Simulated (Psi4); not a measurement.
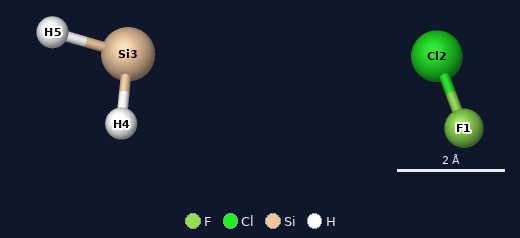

Figure 1. The structure as given in the input (ball-and-stick view, seen at an oblique angle; atoms are numbered from 1 in the order of the input).

Interaction calculation, with input and output: SiH2ClF (part 1 of 2)

System: SiH2ClF, SMILES FCl.[SiH2].
Method: B3LYP/aug-cc-pVDZ, RKS (Psi4 1.11).

**The input (calc.py)**
```python
import psi4

psi4.set_memory(1600000000)
psi4.set_num_threads(1)
psi4.core.set_output_file('clfh2si.out', False)

m = psi4.geometry("""
0 1
F      0.000000     0.000000    -0.841120
Cl     0.000000     0.000000     0.841120
--
0 1
Si    -2.962400    -4.940630     2.053200
H     -3.370830    -5.355800     0.643350
H     -3.393440    -6.293670     2.610330
symmetry c1
no_reorient
no_com
""")

e, wfn = psi4.energy("b3lyp/aug-cc-pVDZ", bsse_type=['cp', 'nocp'], return_wfn=True)
print(f'b3lyp/aug-cc-pVDZ energy: {e:.10f} Eh')
```

Launch command:
```bash
python calc.py
```

**What the program printed**
```
Psi4 1.11 release

   => Loading Basis Set <=

    Name: AUG-CC-PVDZ
    Role: ORBITAL
    Keyword: BASIS

         ---------------------------------------------------------
                                   SCF
                              RKS Reference
                        1 Threads,   1525 MiB Core
         ---------------------------------------------------------

  ==> Geometry <==

    Molecular point group: c1
    Full point group: C_inf_v

    Geometry (in Bohr), charge = 0, multiplicity = 1:

       Center              X                  Y                   Z               Mass
    ------------   -----------------  -----------------  -----------------  -----------------
         F            0.000000000000     0.000000000000    -1.589486438645    18.998403162730
         CL           0.000000000000     0.000000000000     1.589486438645    34.968852682000

  Running in c1 symmetry.

  Rotational constants: A = ************  B =      0.44152  C =      0.44152 [cm^-1]
  Rotational constants: A = ************  B =  13236.43236  C =  13236.43236 [MHz]
  Nuclear repulsion =   48.128752872663483

  Charge       = 0
  Multiplicity = 1
  Electrons    = 26
  Nalpha       = 13
  Nbeta        = 13

  ==> Algorithm <==

  SCF Algorithm Type is DF.
  DIIS enabled.
  MOM disabled.
  Fractional occupation disabled.
  Guess Type is SAD.
  Energy threshold   = 1.00e-06
  Density threshold  = 1.00e-06
  Integral threshold = 1.00e-12

  ==> Primary Basis <==

  Basis Set: AUG-CC-PVDZ
    Blend: AUG-CC-PVDZ
    Number of shells: 20
    Number of basis functions: 50
    Number of Cartesian functions: 54
    Spherical Harmonics?: true
    Max angular momentum: 2

  ==> DFT Potential <==

   => LibXC <=

    Version 7.1.2

   => Composite Functional: B3LYP <=

    B3LYP Hyb-GGA Exchange-Correlation Functional

    Deriv               =              1
    GGA                 =           TRUE
    Meta                =          FALSE

    Exchange Hybrid     =           TRUE
    MP2 Hybrid          =          FALSE

   => Exchange Functionals <=

    0.0800   Slater exchange
    0.7200         Becke 88

   => Exact (HF) Exchange <=

    0.2000               HF

   => Correlation Functionals <=

    0.1900   Vosko, Wilk & Nusair (VWN5_RPA)
    0.8100   Lee, Yang & Parr

   => LibXC Density Thresholds  <==

    XC_HYB_GGA_XC_B3LYP:  1.00E-15

   => Molecular Quadrature <=

    Radial Scheme          =       TREUTLER
    Pruning Scheme         =           NONE
    Nuclear Scheme         =       TREUTLER

    Blocking Scheme        =         OCTREE
    BS radius alpha        =              1
    Pruning alpha          =              1
    Radial Points          =             75
    Spherical Points       =            302
    Total Points           =          44070
    Total Blocks           =            409
    Max Points             =            256
    Max Functions          =             50
    Weights Tolerance      =       1.00E-15

   => Loading Basis Set <=

    Name: (AUG-CC-PVDZ AUX)
    Role: JKFIT
    Keyword: DF_BASIS_SCF

  ==> Integral Setup <==

  DFHelper Memory: AOs need 0.005 GiB; user supplied 1.057 GiB.
  SCF_SUBTYPE=INCORE selected. In-core MEM_DF algorithm will be used.
  Using in-core AOs.

  ==> MemDFJK: Density-Fitted J/K Matrices <==

    J tasked:                   Yes
    K tasked:                   Yes
    wK tasked:                   No
    Memory [MiB]:              1082
    Algorithm:                 Core
    Schwarz Cutoff:           1E-12
    Mask sparsity (%):       0.0000
    Fitting Condition:        1E-10

   => Auxiliary Basis Set <=

  Basis Set: (AUG-CC-PVDZ AUX)
    Blend: AUG-CC-PVDZ-JKFIT
    Number of shells: 68
    Number of basis functions: 214
    Number of Cartesian functions: 251
    Spherical Harmonics?: true
    Max angular momentum: 3

  Cached 100.0% of DFT collocation blocks in 0.061 [GiB].

  Minimum eigenvalue in the overlap matrix is 7.7816478312E-03.
  Reciprocal condition number of the overlap matrix is 2.0465548600E-03.
    Using symmetric orthogonalization.

  ==> Pre-Iterations <==

  SCF Guess: Superposition of Atomic Densities via on-the-fly atomic UHF (no occupation information).

   -------------------------
    Irrep   Nso     Nmo
   -------------------------
     A         50      50
   -------------------------
    Total      50      50
   -------------------------

  ==> Iterations <==

                           Total Energy        Delta E     RMS |[F,P]|

   @DF-RKS iter SAD:  -559.80225532271595   -5.59802e+02   0.00000e+00
   @DF-RKS iter   1:  -559.96862203870012   -1.66367e-01   5.21711e-03 DIIS/ADIIS
   @DF-RKS iter   2:  -559.90966307320036    5.89590e-02   9.70390e-03 DIIS/ADIIS
   @DF-RKS iter   3:  -559.99044169014405   -8.07786e-02   1.05144e-03 DIIS/ADIIS
   @DF-RKS iter   4:  -559.99170922030862   -1.26753e-03   1.98100e-04 DIIS/ADIIS
   @DF-RKS iter   5:  -559.99176155576049   -5.23355e-05   2.71010e-05 DIIS
   @DF-RKS iter   6:  -559.99176261637967   -1.06062e-06   4.95910e-06 DIIS
   @DF-RKS iter   7:  -559.99176264550817   -2.91285e-08   8.44669e-07 DIIS
  Energy and wave function converged.

  ==> Post-Iterations <==

   Electrons on quadrature grid:
      Ntotal   =   25.9999871894 ; deviation = -1.281e-05

    Orbital Energies [Eh]
    ---------------------

    Doubly Occupied:

       1A   -101.643959     2A    -24.771042     3A     -9.554147
       4A     -7.323437     5A     -7.304168     6A     -7.304168
       7A     -1.240549     8A     -0.849153     9A     -0.540914
      10A     -0.487560    11A     -0.487560    12A     -0.345456
      13A     -0.345456

    Virtual:

      14A     -0.149147    15A      0.037017    16A      0.068359
      17A      0.068359    18A      0.069540    19A      0.164115
      20A      0.188278    21A      0.188278    22A      0.289017
      23A      0.289017    24A      0.339231    25A      0.353869
      26A      0.353869    27A      0.455633    28A      0.665737
      29A      0.665737    30A      0.718744    31A      1.024096
      32A      1.067687    33A      1.067688    34A      1.077243
      35A      1.077243    36A      1.086346    37A      1.139680
      38A      1.139685    39A      1.284568    40A      1.284568
      41A      1.381033    42A      1.424050    43A      1.424050
      44A      1.837471    45A      2.536633    46A      4.381442
      47A      4.381569    48A      4.478037    49A      4.478037
      50A      4.572086

    Final Occupation by Irrep:
              A
    DOCC [    13 ]
    NA   [    13 ]
    NB   [    13 ]

  @DF-RKS Final Energy:  -559.99176264550817

   => Energetics <=

    Nuclear Repulsion Energy =             48.1287528726634832
    One-Electron Energy =                -869.6659980906781584
    Two-Electron Energy =                 292.6808475219573893
    DFT Exchange-Correlation Energy =     -31.1353649494508424
    Empirical Dispersion Energy =           0.0000000000000000
    VV10 Nonlocal Energy =                  0.0000000000000000
    Total Energy =                       -559.9917626455081745

Computation Completed

Properties will be evaluated at   0.000000,   0.000000,   0.000000 [a0]

Properties computed using the SCF density matrix

 Multipole Moments:

 ------------------------------------------------------------------------------------
     Multipole            Electronic (a.u.)      Nuclear  (a.u.)        Total (a.u.)
 ------------------------------------------------------------------------------------

 L = 1.  Multiply by 2.5417464519 to convert [e a0] to [Debye]
 Dipole X            :          0.0000000            0.0000000            0.0000000
 Dipole Y            :          0.0000000            0.0000000            0.0000000
 Dipole Z            :        -12.3157235           12.7158915            0.4001680
 Magnitude           :                                                    0.4001680

 ------------------------------------------------------------------------------------

	total time  =          1 seconds =       0.02 minutes

    Psi4 run time: 0:00:01.51

    -----------------------------------------------------------------------
                               Psi4 1.11 release

    h
    h
    h

    -----------------------------------------------------------------------

    Memory:     1.5 GiB
    Threads:    1
                ecpint, einsums, f̶o̶r̶t̶e̶, gauxc, gcp, g̶d̶m̶a̶, geometric, g̶p̶u̶_̶d̶f̶c̶c̶,
                i̶n̶t̶e̶g̶r̶a̶t̶o̶r̶x̶x̶, i̶p̶i̶, libefp, m̶d̶i̶, m̶p̶2̶d̶, m̶r̶c̶c̶, ooo,
                o̶p̶e̶n̶f̶e̶r̶m̶i̶o̶n̶p̶s̶i̶4̶, pcmsolver, p̶s̶i̶4̶f̶o̶c̶k̶c̶i̶, p̶s̶i̶x̶a̶s̶,
                p̶y̶e̶i̶n̶s̶u̶m̶s̶, r̶e̶s̶p̶, s̶i̶m̶i̶n̶t̶, s̶n̶s̶m̶p̶2̶,
                v̶2̶r̶d̶m̶_̶c̶a̶s̶s̶c̶f̶

  ==> Geometry <==

    Molecular point group: c1
    Full point group: C1

    Geometry (in Bohr), charge = 0, multiplicity = 1:

       Center              X                  Y                   Z               Mass
    ------------   -----------------  -----------------  -----------------  -----------------
         SI          -5.598124674056    -9.336437587221     3.879985680790    27.976926534650
         H           -6.369945515477   -10.120995182727     1.215755302813     1.007825032230
         H           -6.412672223174   -11.893312624010     4.932808797066     1.007825032230

  Running in c1 symmetry.

  Rotational constants: A =      7.08524  B =      0.01475  C =      0.01472 [cm^-1]
  Rotational constants: A = 212410.29220  B =    442.05069  C =    441.20697 [MHz]
  Nuclear repulsion =    9.956240692061007

  Charge       = 0
  Multiplicity = 1
  Electrons    = 16
  Nalpha       = 8
  Nbeta        = 8

  ==> Primary Basis <==

  Basis Set: AUG-CC-PVDZ
    Blend: AUG-CC-PVDZ
    Number of shells: 21
    Number of basis functions: 45
    Number of Cartesian functions: 47
    Spherical Harmonics?: true
    Max angular momentum: 2

   => Molecular Quadrature <=

    Radial Scheme          =       TREUTLER
    Pruning Scheme         =           NONE
    Nuclear Scheme         =       TREUTLER

    Blocking Scheme        =         OCTREE
    BS radius alpha        =              1
    Pruning alpha          =              1
    Radial Points          =             75
    Spherical Points       =            302
    Total Points           =          66596
    Total Blocks           =            548
    Max Points             =            256
    Max Functions          =             45
    Weights Tolerance      =       1.00E-15

  ==> Integral Setup <==

  DFHelper Memory: AOs need 0.004 GiB; user supplied 1.030 GiB.
  SCF_SUBTYPE=INCORE selected. In-core MEM_DF algorithm will be used.
  Using in-core AOs.

  ==> MemDFJK: Density-Fitted J/K Matrices <==

    J tasked:                   Yes
    K tasked:                   Yes
    wK tasked:                   No
    Memory [MiB]:              1055
    Algorithm:                 Core
    Schwarz Cutoff:           1E-12
    Mask sparsity (%):       0.0000
    Fitting Condition:        1E-10

   => Auxiliary Basis Set <=

  Basis Set: (AUG-CC-PVDZ AUX)
    Blend: AUG-CC-PVDZ-JKFIT
    Number of shells: 64
    Number of basis functions: 192
    Number of Cartesian functions: 220
    Spherical Harmonics?: true
    Max angular momentum: 3

  Cached 100.0% of DFT collocation blocks in 0.087 [GiB].

  Minimum eigenvalue in the overlap matrix is 1.4318419743E-03.
  Reciprocal condition number of the overlap matrix is 2.5909296426E-04.
    Using symmetric orthogonalization.

  ==> Pre-Iterations <==

  SCF Guess: Superposition of Atomic Densities via on-the-fly atomic UHF (no occupation information).

   -------------------------
    Irrep   Nso     Nmo
   -------------------------
     A         45      45
   -------------------------
    Total      45      45
   -------------------------

  ==> Iterations <==

                           Total Energy        Delta E     RMS |[F,P]|

   @DF-RKS iter SAD:  -290.24079478478308   -2.90241e+02   0.00000e+00
   @DF-RKS iter   1:  -290.60539794693466   -3.64603e-01   3.69811e-03 DIIS/ADIIS
   @DF-RKS iter   2:  -290.62698230536336   -2.15844e-02   1.59945e-03 DIIS/ADIIS
   @DF-RKS iter   3:  -290.63160349248244   -4.62119e-03   1.09553e-04 DIIS/ADIIS
   @DF-RKS iter   4:  -290.63162330374269   -1.98113e-05   2.09766e-05 DIIS
   @DF-RKS iter   5:  -290.63162413707573   -8.33333e-07   5.23355e-06 DIIS
   @DF-RKS iter   6:  -290.63162420217560   -6.50999e-08   2.31266e-07 DIIS
  Energy and wave function converged.

  ==> Post-Iterations <==

   Electrons on quadrature grid:
      Ntotal   =   16.0000054676 ; deviation = 5.468e-06

    Final Occupation by Irrep:
              A
    DOCC [     8 ]
    NA   [     8 ]
    NB   [     8 ]

  @DF-RKS Final Energy:  -290.63162420217560

   => Energetics <=

    Nuclear Repulsion Energy =              9.9562406920610069
    One-Electron Energy =                -421.6562151856889500
    Two-Electron Energy =                 138.4605336058061766
    DFT Exchange-Correlation Energy =     -17.3921833143538329
    Empirical Dispersion Energy =           0.0000000000000000
    VV10 Nonlocal Energy =                  0.0000000000000000
    Total Energy =                       -290.6316242021756011

Computation Completed

Properties will be evaluated at   0.000000,   0.000000,   0.000000 [a0]

Properties computed using the SCF density matrix

 Multipole Moments:

 ------------------------------------------------------------------------------------
     Multipole            Electronic (a.u.)      Nuclear  (a.u.)        Total (a.u.)
 ------------------------------------------------------------------------------------

 L = 1.  Multiply by 2.5417464519 to convert [e a0] to [Debye]
 Dipole X            :         91.1377569          -91.1563632           -0.0186062
 Dipole Y            :        152.6852475         -152.7244340           -0.0391865
 Dipole Z            :        -60.4872739           60.4683636           -0.0189102
 Magnitude           :                                                    0.0473220

 ------------------------------------------------------------------------------------

	total time  =          1 seconds =       0.02 minutes

    Psi4 run time: 0:00:01.32

    -----------------------------------------------------------------------
                               Psi4 1.11 release

    h
    h
    h

    -----------------------------------------------------------------------
```

Timing: the Psi4 run behind this (5 atoms in its input) took 14 s of wall time on one thread of AMD EPYC 7B13 (Zen 3). The host was shared, so the time is rough.
